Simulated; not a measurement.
**GeBr4: further runs on a relaxed guess**

Aim: for this structure of GeBr4, compute bands, density of states and charges, tighten the relaxation and compute its phonons.

Program: an electronic-structure code. Level of theory: DFT PBE, scalar-relativistic, plane waves, PAW. These are calculated values, not measurements.

1 further run of the same task is left out (set aside as unsound or not needed).

### Step 1. The system as given

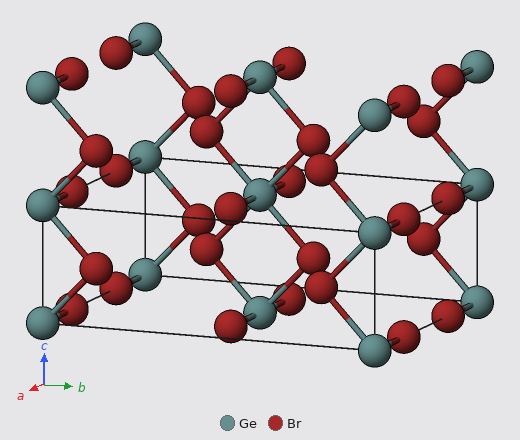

The starting structure, seen slightly off an axis (germanium teal, bromine red). 1×1×2 cells are drawn. Atoms on the faces are drawn again on the opposite ones. The cell drawn here is the conventional one.

Coordinates:

```
Ge Br
1.0
     4.18557   -5.69505    0.00000
     4.18557    5.69505    0.00000
     0.00000    0.00000    3.80019
Ge Br
1 4
Direct
  0.00000 0.00000 0.00000
  0.83898 0.16102 0.50000
  0.16102 0.83898 0.50000
  0.28406 0.28406 0.00000
  0.71594 0.71594 0.00000
```

The cell was relaxed beforehand at this level, from a database cell with other species swapped in; it is a trial structure. At a tolerance of 0.02 Å it has space group Cmmm (No. 65); it has 36.23 Å³/atom, an uncorrected energy of -0.37 eV/atom over the elements.

### Step 2. Static run: bands, density of states and charges

File input.yaml:

```yaml
crystal:
  lattice:
    - [4.1855670073, -5.6950520239, 0.0]
    - [4.1855670073, 5.6950520239, 0.0]
    - [0.0, 0.0, 3.8001927567]
  atoms:
    - { symbol: Ge, position: [0.0, 0.0, 0.0] }
    - { symbol: Br, position: [0.8389807975, 0.1610192025, 0.5] }
    - { symbol: Br, position: [0.1610192025, 0.8389807975, 0.5] }
    - { symbol: Br, position: [0.2840647682, 0.2840647682, 0.0] }
    - { symbol: Br, position: [0.7159352318, 0.7159352318, 0.0] }
basis:
  ecutwfc: 420
kpoints:
  mp_grid: { grid: [6, 6, 10] }
  band_path:
    path:
      - [[0.0, 0.0, 0.0], [-0.5, 0.5, 0.0], [-0.38503714, 0.61496286, 0.0]]
      - [[0.38503714, 0.38503714, 0.0], [0.0, 0.0, 0.0], [0.0, 0.0, 0.5], [0.38503714, 0.38503714, 0.5]]
      - [[-0.38503714, 0.61496286, 0.5], [-0.5, 0.5, 0.5], [-0.5, 0.5, 0.0]]
      - [[0.0, 0.0, 0.0], [0.0, 0.5, 0.0], [0.0, 0.5, 0.5], [0.0, 0.0, 0.5], [-0.5, 0.5, 0.5]]
    npoints: 14
hamiltonian:
  xc: pbe
scf:
  occupations: { method: gaussian, width: 0.02 }
  n_extra_bands: 12
output:
  forces: true
  stress: true
  eigenvalues: true
  populations: true
  dos: { projected: true, de: 0.02, nscf_kmesh: { grid: [9, 9, 15] } }
  bader: true
  write_density: true
  write_potential: true
  elf: true
  volumetric_format: npy
```

On the command line:

```
$ dft run input.yaml --threads 1 --pin off --max-ram 2048MiB --backend cpu --events-out ev --progress --plain --runs-dir out
```

Output:

```text
Warning: RAYON_NUM_THREADS=1 ignored (pool sized by the plan → 1); use --threads N
scf.n_extra_bands = 12 over 21 filled bands (N_el = 42.0): the run solves 33 bands
Engine: dft, aarch64-unknown-linux-gnu
Pseudopotentials: kind: paw
Pseudopotential: Ge, paw, valence charge 14, recommended cutoff 420 eV (normal), Ge.paw
Pseudopotential: Br, paw, valence charge 7, recommended cutoff 420 eV (normal), Br.paw
Functional definition: PBE
  parameter kappa = 0.804
  parameter beta = 0.06672455060314922
  exchange = pbe_x(kappa = kappa, mu = beta*pi^2/3)
  correlation = pbe_c(beta = beta)
Crystal: 5 atoms, lattice volume = 181.171 Å³
Basis set: ecut = 420 eV, 3543 PW (Γ), exchange–correlation on 96×96×54 points (8 copies of the dense FFT grid, shifted against one another)
Bands: 33, of which v1, the nominal top of the filled ones, is band 21 counted from 1 (20 counted from 0)
Symmetry: 8 space group operations
Space group: Cmmm (ITA 65), of the structure as read, at distance tolerance 5.7e-5 Å
k-points: 78 of 360
Non-local potential: Ge, projectors of the file, l = 0: 2, l = 1: 2, l = 2: 3, l = 3: 1
Non-local potential: Br, projectors of the file, l = 0: 2, l = 1: 2, l = 2: 2
PAW form: soft (Blöchl's): semilocal exchange-correlation on the pseudo side does not see the compensation charge
PAW one-centre angular grid: Ge, 590 points (default); XC on 64 Gauss nodes
PAW one-centre angular grid: Br, 110 points (default); XC on 64 Gauss nodes
Initial density: superposition of atomic densities (neutral atoms: chi_scale 0, normalization atom), corrected by the library's trained network
Initial wavefunctions: pseudopotential atomic-orbital guess
Functional: x = pbe(κ = 0.804, μ = 0.2195149727645171), c = pbe(β = 0.06672455060314922)
SCF iter   1: F=—  HF=-15429.564789 eV  |F-HF|=—  |Δ(HF+E_count)|=         —  Δρ=1.54e-3  dr2=1.04e-2  ethr=1.77e-3  ⟨swp⟩=7.1  Hψ=13862  notcnv=0  defer=62
preconditioner: auto → Resta (q_TF=auto, 2.138 Å⁻¹)  ε∞=2.6  [insulator: Δε(μ)=0.535 eV  Ē_g=12.520 eV  σ=0.020 eV  W_gap=1.00  n_scr=30 (ndim 8)  ℏωp=15.6 eV  f_vac=0.203  D(μ)=0.00/eV (n_scr^D=0)  ε∞_Penn≈2.6]
SCF iter   2: F=—  HF=-15429.564387 eV  |F-HF|=—  |Δ(HF+E_count)|=   4.02e-4  Δρ=6.69e-4  dr2=1.45e-3  ethr=2.47e-5  ⟨swp⟩=2.8  Hψ=4763  notcnv=0  defer=542
SCF iter   3: F=—  HF=-15429.564359 eV  |F-HF|=—  |Δ(HF+E_count)|=   2.81e-5  Δρ=3.64e-4  dr2=2.95e-4  ethr=3.45e-6  ⟨swp⟩=2.2  Hψ=2759  notcnv=0  defer=542
SCF iter   4: F=—  HF=-15429.564461 eV  |F-HF|=—  |Δ(HF+E_count)|=   1.02e-4  Δρ=9.03e-5  dr2=1.95e-5  ethr=7.02e-7  ⟨swp⟩=2.2  Hψ=3255  notcnv=0  defer=542
SCF iter   5: F=—  HF=-15429.564549 eV  |F-HF|=—  |Δ(HF+E_count)|=   8.81e-5  Δρ=2.51e-5  dr2=2.05e-6  ethr=4.65e-8  ⟨swp⟩=2.0  Hψ=3627  notcnv=0  defer=542
SCF iter   6: F=—  HF=-15429.564550 eV  |F-HF|=—  |Δ(HF+E_count)|=   1.03e-6  Δρ=1.13e-5  dr2=2.91e-7  ethr=4.87e-9  ⟨swp⟩=2.0  Hψ=3613  notcnv=0  defer=542
SCF iter   7: F=-15429.564550 eV  HF=-15429.564550 eV  |F-HF|=9.58e-9  |Δ(HF+E_count)|=   2.69e-7  Δρ=3.84e-6  dr2=5.73e-8  ethr=2.38e-10  ⟨swp⟩=16.7  Hψ=21201  notcnv=0
SCF 1 converged in 7 iterations: F = -15429.564550 eV  dr2 = 5.73e-8
NSCF: frozen V_eff on 158 k-points
NSCF: frozen V_eff on 200 k-points
SCF converged after 7 iterations
Free energy (F): -15429.564550 eV
Harris-Foulkes:  -15429.564550 eV  (|F-HF|=9.58e-9)
Internal energy: -15429.564550 eV  (E = F + TS)
E sigma→0 (E₀):  -15429.564550 eV
Fermi energy:    1.353783 eV
--- Per-component energies (eV) ---
  E_band       = -371.386399
  E_kinetic    = 640.036050
  E_local      = -4956.046628  (includes V_loc(G=0)·N_el)
  E_nonlocal   = 701.073511
  E_hartree    = 2039.665307
  E_xc         = -1128.628622
  E_vxc        = -472.618923  (∫ρ·V_xc dr)
  E_paw        = -11009.142867  (= ΣΔE_a)
  E_vpaw       = -363.166570  (= ΣTr[D̂ρ^β])
  E_aug_tail   = 0.000341  (compensation charges beyond the density's cutoff)
  E_ewald      = -1716.521644
  E_smearing   = -0.000000  (= −TS)
  E_closure    = 0.000000  (closes the sum)
  Σ components = -15429.564550   (vs F -15429.564550, Δ=0.00e0)
--- Forces (eV/Å), atoms counted from 1 ---
  atom   1  Ge     0.00000000     0.00000000     0.00000000
  atom   2  Br     0.00000000    -0.00059987     0.00000000
  atom   3  Br     0.00000000     0.00059987     0.00000000
  atom   4  Br     0.00014615     0.00000000     0.00000000
  atom   5  Br    -0.00014615     0.00000000     0.00000000
  max |Σ_I F_I| component: 1.08e-19 eV/Å
--- Stress (GPa, compression-positive) ---
       -0.002757       0.000000       0.000000
        0.000000      -0.005651       0.000000
        0.000000       0.000000      -0.004145
  P = ⅓ Tr σ = -0.0042 GPa (-0.042 kbar)
--- Band table (eV; the first three rows and the last of 78) ---
  k-point 0: bands = ["-24.0024", "-23.9968", "-23.9466", "-23.9174", "-23.9114", "-13.8307", "-12.9116", "-12.6204", "-12.3243", "-6.4965", "-2.6227", "-1.6136", "-1.5851", "-1.3552", "-0.7397", "-0.2541", "0.3021", "0.3240", "0.8503", "1.0183", "1.0210", "1.5963", "4.3226", "5.5328", "7.0946", "8.1324", "8.3077", "9.6040", "9.8386", "10.1103", "11.0324", "11.6671", "12.1630"]
  k-point 1: bands = ["-24.0032", "-23.9961", "-23.9462", "-23.9174", "-23.9116", "-13.7782", "-12.8830", "-12.6046", "-12.3328", "-6.5307", "-2.5821", "-1.9849", "-1.6759", "-1.2946", "-0.5817", "-0.4665", "0.1009", "0.3490", "0.7977", "0.8666", "0.9777", "1.8143", "4.7268", "5.3808", "7.3760", "8.3320", "8.3819", "9.8738", "9.9257", "10.0932", "11.1497", "11.3926", "11.5989"]
  k-point 2: bands = ["-24.0054", "-23.9945", "-23.9451", "-23.9173", "-23.9122", "-13.6270", "-12.8061", "-12.5627", "-12.3670", "-6.6419", "-2.5249", "-2.4684", "-2.0697", "-1.1178", "-0.6572", "-0.5005", "-0.3496", "0.3497", "0.3772", "0.8506", "0.8584", "2.0632", "5.3288", "5.5454", "7.9995", "8.3643", "9.0275", "9.9590", "10.1744", "10.3264", "10.5023", "10.9419", "11.0304"]
  k-point 77: bands = ["-24.0111", "-23.9905", "-23.9419", "-23.9171", "-23.9138", "-12.9129", "-12.7422", "-12.6091", "-12.4507", "-7.0874", "-3.3480", "-3.0489", "-2.0506", "-1.5391", "-0.7341", "-0.3478", "-0.2794", "0.0677", "0.1579", "0.4449", "0.6765", "1.7436", "5.7223", "5.8323", "7.9580", "8.6727", "9.1790", "9.2824", "9.7299", "10.3526", "10.8132", "10.8820", "11.1129"]
--- Löwdin populations: 5 sites ---
  site symbol       q [e]
     0     Ge     13.4755
     1     Br      7.0655
     2     Br      7.0655
     3     Br      7.1029
     4     Br      7.1029
  spilling = 0.004468 (of n_electrons = 42.000000)
--- Bader charges: 5 sites ---
  site symbol  charge [e]  shift [e]
     0     Ge      1.3453     0.0018
     1     Br     -0.3575     0.0008
     2     Br     -0.3575     0.0008
     3     Br     -0.3152     0.0001
     4     Br     -0.3152     0.0001
  estimated error of the sums over rays = 2.2e-4 e
```

Run time: 2.3 min. Hardware: 1 thread of Arm Neoverse V2, shared host; peak memory 0.89 GiB.

By site:

```
atom  Löwdin electrons  Bader charge (e)  Bader volume (Å³)
 Ge1             13.48             +1.35               12.5
 Br2              7.07             -0.36               37.9
 Br3              7.07             -0.36               37.9
 Br4              7.10             -0.32               39.3
 Br5              7.10             -0.32               39.3
```

The Löwdin counts miss 0.19 of the 42 electrons, which the atomic orbitals do not span, so they are no charges.

bands.tsv at the labelled points (eV, zero at the valence-band top; the bands nearest the gap):

| point | band 18 | band 19 | band 20 | band 21 | band 22 | band 23 | band 24 | band 25 |
| --- | --- | --- | --- | --- | --- | --- | --- | --- |
| Γ | -0.79 | -0.26 | -0.09 | -0.09 | 0.49 | 3.21 | 4.42 | 5.98 |
| Y | -1.18 | -0.27 | -0.22 | -0.13 | 0.79 | 3.57 | 4.52 | 6.89 |
| C0 | -1.15 | -0.33 | -0.26 | -0.06 | 1.03 | 3.56 | 4.53 | 6.14 |
| Σ0 | -1.15 | -0.33 | -0.26 | -0.06 | 1.03 | 3.56 | 4.53 | 6.14 |
| Γ | -0.79 | -0.26 | -0.09 | -0.09 | 0.49 | 3.21 | 4.42 | 5.98 |
| Z | -1.34 | -1.04 | -0.80 | -0.39 | 0.75 | 5.15 | 5.18 | 7.18 |
| A0 | -1.07 | -1.04 | -0.60 | -0.47 | 0.92 | 4.70 | 4.80 | 6.41 |
| E0 | -1.07 | -1.04 | -0.60 | -0.47 | 0.92 | 4.70 | 4.80 | 6.41 |
| T | -1.04 | -0.95 | -0.67 | -0.43 | 0.63 | 4.61 | 4.72 | 6.85 |
| Y | -1.18 | -0.27 | -0.22 | -0.13 | 0.79 | 3.57 | 4.52 | 6.89 |
| Γ | -0.79 | -0.26 | -0.09 | -0.09 | 0.49 | 3.21 | 4.42 | 5.98 |
| S | -0.80 | -0.38 | -0.29 | 0.00 | 1.37 | 3.45 | 4.51 | 5.52 |
| R | -1.13 | -1.12 | -0.57 | -0.54 | 1.40 | 4.84 | 5.00 | 5.80 |
| Z | -1.34 | -1.04 | -0.80 | -0.39 | 0.75 | 5.15 | 5.18 | 7.18 |
| T | -1.04 | -0.95 | -0.67 | -0.43 | 0.63 | 4.61 | 4.72 | 6.85 |

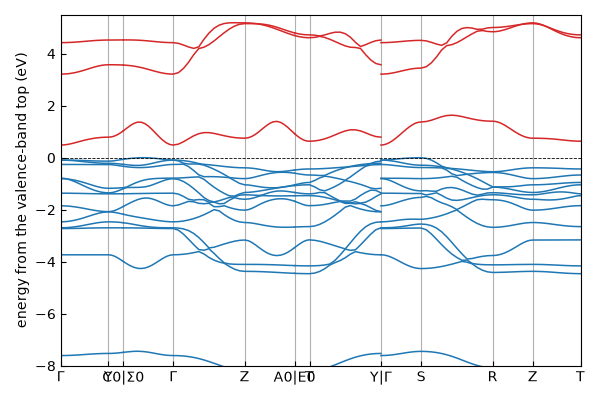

Bands along the path; filled bands blue, empty bands red. Deeper bands lie below the window drawn.

Counts of states by energy window (eV from the valence-band top), total and by projection:

```
from  to  total  Ge 4s  Ge 4p  Br 4p
  -8  -7   1.49   0.75   0.00   0.46
  -7  -6   0.00   0.00   0.00   0.00
  -6  -5   0.00   0.00   0.00   0.00
  -5  -4   1.78   0.00   0.48   1.20
  -4  -3   3.22   0.01   0.77   2.27
  -3  -2   2.97   0.00   0.22   2.69
  -2  -1   7.01   0.01   0.02   6.91
  -1   0   7.02   0.00   0.00   6.99
   0   1   0.60   0.19   0.00   0.39
   1   2   1.41   0.43   0.01   0.93
   2   3   0.00   0.00   0.00   0.00
   3   4   0.52   0.00   0.32   0.12
   4   5   3.05   0.00   1.73   0.90
   5   6   1.09   0.00   0.57   0.30
```

A further 19 or so states lie below the table's range.

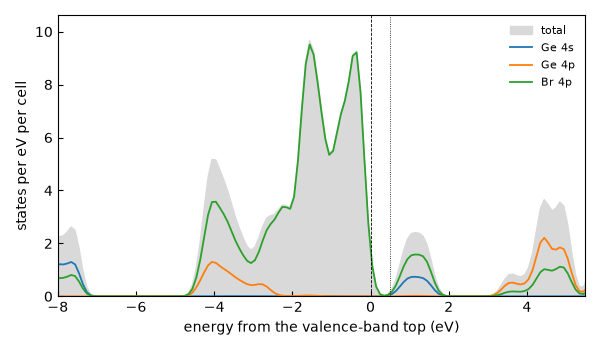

Total and projected density of states, smoothed over about 0.40 eV. The dotted line marks the lowest empty level found on the path.

The maps below are laid out on this run's own conventional cell (a, b, c = 8.371, 11.390, 3.800 Å).

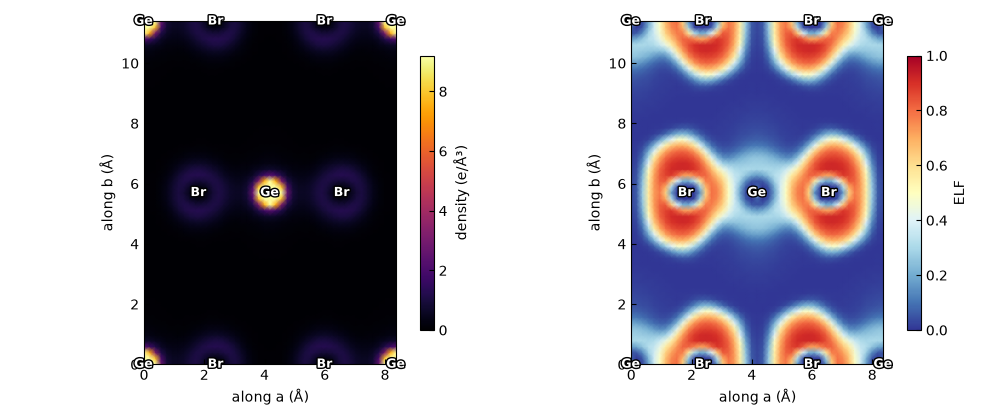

Density (left) and ELF (right) in a lattice plane of the grid's cell (edges 8.37 and 11.39 Å, at 0.000 of the third edge), which holds Ge and Br. Only atoms in the plane are labelled; the density scale stops at 9.20 e/Å³. Both are smooth fields of the valence electrons: close to the nuclei they are not physical.

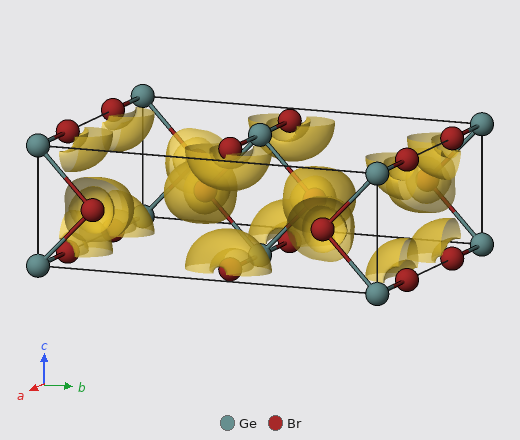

Surface of ELF = 0.80, drawn in one cell.

Maxima of ELF outside the ion cores: 0.93 beside Br, off the lines to its neighbours, 0.8 Å from Br; 0.86 in the shell around Br, 0.9 Å from Br.

### Step 3. A stricter relaxation, on the response runs' mesh and smearing

File input.yaml:

```yaml
crystal:
  lattice:
    - [4.1855670073, -5.6950520239, 0.0]
    - [4.1855670073, 5.6950520239, 0.0]
    - [0.0, 0.0, 3.8001927567]
  atoms:
    - { symbol: Ge, position: [0.0, 0.0, 0.0] }
    - { symbol: Br, position: [0.8389807975, 0.1610192025, 0.5] }
    - { symbol: Br, position: [0.1610192025, 0.8389807975, 0.5] }
    - { symbol: Br, position: [0.2840647682, 0.2840647682, 0.0] }
    - { symbol: Br, position: [0.7159352318, 0.7159352318, 0.0] }
basis:
  ecutwfc: 420
kpoints:
  mp_grid: { grid: [6, 6, 10] }
hamiltonian:
  xc: pbe
scf:
  occupations: { method: fixed }
output:
  forces: true
  stress: true
  eigenvalues: true
relax:
  adjacent_minimum: "off"
  f_tol: 0.001
  max_steps: 60
  cell: { stress_tol: 0.01 }
```

On the command line:

```
$ dft run input.yaml --threads 1 --pin off --max-ram 2048MiB --backend cpu --events-out ev --progress --plain --runs-dir out
```

Output, cut to the lines that bear on the results:

```text
Warning: RAYON_NUM_THREADS=1 ignored (pool sized by the plan → 1); use --threads N
[...]
[... 4 set-up lines as earlier in the session ...]
[...]
Crystal: 5 atoms, lattice volume = 181.171 Å³
Basis set: ecut = 420 eV, 3543 PW (Γ), exchange–correlation on 96×96×54 points (8 copies of the dense FFT grid, shifted against one another)
Bands: 26, of which v1, the nominal top of the filled ones, is band 21 counted from 1 (20 counted from 0)
[... 2 set-up lines as earlier in the session ...]
k-points: 78 of 360
[...]
SCF iter   1: F=—  HF=-15429.564383 eV  |F-HF|=—  |Δ(HF+E_count)|=         —  Δρ=1.49e-3  dr2=9.70e-3  ethr=1.77e-3  ⟨swp⟩=5.7  Hψ=8530  notcnv=0  defer=206
[...]
  atom   5  Br    -0.00021236     0.00000000     0.00000000
[...]
--- Stress (GPa, compression-positive) ---
       -0.002533       0.000000       0.000000
        0.000000      -0.005809       0.000000
        0.000000       0.000000      -0.004392
  P = ⅓ Tr σ = -0.0042 GPa (-0.042 kbar)
--- Band table (eV; the first three rows and the last of 78) ---
[... band rows left out ...]
[...]
--- Relaxed structure (1 steps of the walk, 1 accepted, 1 SCFs on fresh bases) ---
  F+E_penalty+E_count = -15429.56455050 eV   max|allowed force component| = 6.679e-4 eV/Å   (the final SCF, on the basis selected at the relaxed cell)
  cell:  # Å, volume = 181.1706 Å³
    - [4.1855670073, -5.6950520239, 0.0]
    - [4.1855670073, 5.6950520239, 0.0]
    - [0.0, 0.0, 3.8001927567]
  atoms:
    - { symbol: Ge, position: [0.0, 0.0, 0.0] }
    - { symbol: Br, position: [0.8389807975000001, 0.16101920249999996, 0.5] }
    - { symbol: Br, position: [0.16101920249999996, 0.8389807975000001, 0.5] }
    - { symbol: Br, position: [0.2840647682, 0.2840647682, 0.0] }
    - { symbol: Br, position: [0.7159352318, 0.7159352318, 0.0] }
```

Wall time 55 s (1 thread of Arm Neoverse V2, shared host); peak memory 0.57 GiB.

Step by step:

| step | E - E(step 1) (eV/cell) | largest force component (eV/Å) | pressure (GPa) | volume (Å³) |
| --- | --- | --- | --- | --- |
| 1 | 0.0000 | 0.0006 | 0.00 | 181.17 |
| 2 | 0.0000 | 0.0007 | 0.00 | 181.17 |

Step 1 is the start. Step 2 repeats the geometry before it on a plane-wave basis chosen anew for that cell, so its energy need not be comparable with the rows above.

Lengths and angles in the start's conventional setting:

|  | before | after | change |
| --- | --- | --- | --- |
| a (Å) | 8.371 | 8.371 | 0.0 % |
| b (Å) | 11.390 | 11.390 | 0.0 % |
| c (Å) | 3.800 | 3.800 | 0.0 % |
| volume (Å³/atom) | 36.23 | 36.23 | 0.0 % |
| shortest distance (Å) | 2.378 | 2.378 | 0.0 % |
| space group (0.01 Å) | Cmmm | Cmmm | same |

Forces and stress were held to the start's 8 operations: a distortion of lower symmetry was not tested.

### Step 4. Changed: mp_grid.shift [0.5, 0.5, 0.5]

input.yaml: that of step 3 with these lines changed.

```diff
@@ -14,3 +14,3 @@
 kpoints:
-  mp_grid: { grid: [6, 6, 10] }
+  mp_grid: { grid: [6, 6, 10], shift: [0.5, 0.5, 0.5] }
 hamiltonian:
@@ -21,8 +21,3 @@
   forces: true
+  eigenvalues: true
   stress: true
-  eigenvalues: true
-relax:
-  adjacent_minimum: "off"
-  f_tol: 0.001
-  max_steps: 60
-  cell: { stress_tol: 0.01 }
```

On the command line:

```
$ dft run input.yaml --threads 1 --pin off --max-ram 2048MiB --backend cpu --events-out ev --progress --plain --runs-dir out
```

Output, cut to the lines that bear on the results:

```text
Warning: RAYON_NUM_THREADS=1 ignored (pool sized by the plan → 1); use --threads N
[...]
[... 4 set-up lines as earlier in the session ...]
[...]
Crystal: 5 atoms, lattice volume = 181.171 Å³
Basis set: ecut = 420 eV, 3543 PW (Γ), exchange–correlation on 96×96×54 points (8 copies of the dense FFT grid, shifted against one another)
Bands: 26, of which v1, the nominal top of the filled ones, is band 21 counted from 1 (20 counted from 0)
[... 2 set-up lines as earlier in the session ...]
k-points: 60 of 360
[...]
SCF iter   1: F=—  HF=-15429.564411 eV  |F-HF|=—  |Δ(HF+E_count)|=         —  Δρ=1.48e-3  dr2=9.68e-3  ethr=1.77e-3  ⟨swp⟩=5.9  Hψ=6561  notcnv=0  defer=155
[...]
SCF iter   7: F=-15429.564581 eV  HF=-15429.564581 eV  |F-HF|=1.84e-8  |Δ(HF+E_count)|=   3.02e-7  Δρ=2.08e-6  dr2=1.27e-8  ethr=2.38e-10  ⟨swp⟩=9.9  Hψ=7987  notcnv=0
[...]
SCF converged after 7 iterations
Free energy (F): -15429.564581 eV
[...]
E sigma→0 (E₀):  -15429.564581 eV
Fermi energy:    1.064194 eV
[...]
--- Forces (eV/Å), atoms counted from 1 ---
  atom   1  Ge     0.00000000     0.00000000     0.00000000
  atom   2  Br     0.00000000    -0.00063499     0.00000000
  atom   3  Br     0.00000000     0.00063499     0.00000000
  atom   4  Br     0.00033922     0.00000000     0.00000000
  atom   5  Br    -0.00033922     0.00000000     0.00000000
[...]
--- Stress (GPa, compression-positive) ---
       -0.002079       0.000000       0.000000
        0.000000      -0.005803       0.000000
        0.000000       0.000000      -0.004579
  P = ⅓ Tr σ = -0.0042 GPa (-0.042 kbar)
--- Band table (eV; the first three rows and the last of 60) ---
[... band rows left out ...]
[...]
```

It took 17 s on 1 thread of Arm Neoverse V2, shared host; peak memory 0.49 GiB.

| run | ending | energy change | pressure (GPa) | gap (eV) | force (eV/Å) | cycles | time |
| --- | --- | --- | --- | --- | --- | --- | --- |
| step 3 | converged | 0 | 0.0 | 0.49 | 0.00 | 14 | 55 s |
| variant | converged | 0.0 meV/atom | 0.0 | 0.63 | 0.00 | 7 | 17 s |

Changing the k-point mesh moves the energy by 0.0 meV/atom, and the gap on the mesh goes from 0.49 to 0.63 eV. The energy is not variational in the mesh, so the sign tells nothing. A gap read on a mesh depends on which points the mesh holds, and a coarse mesh shifts the density too.

(Part 1 of 2 ends here.)
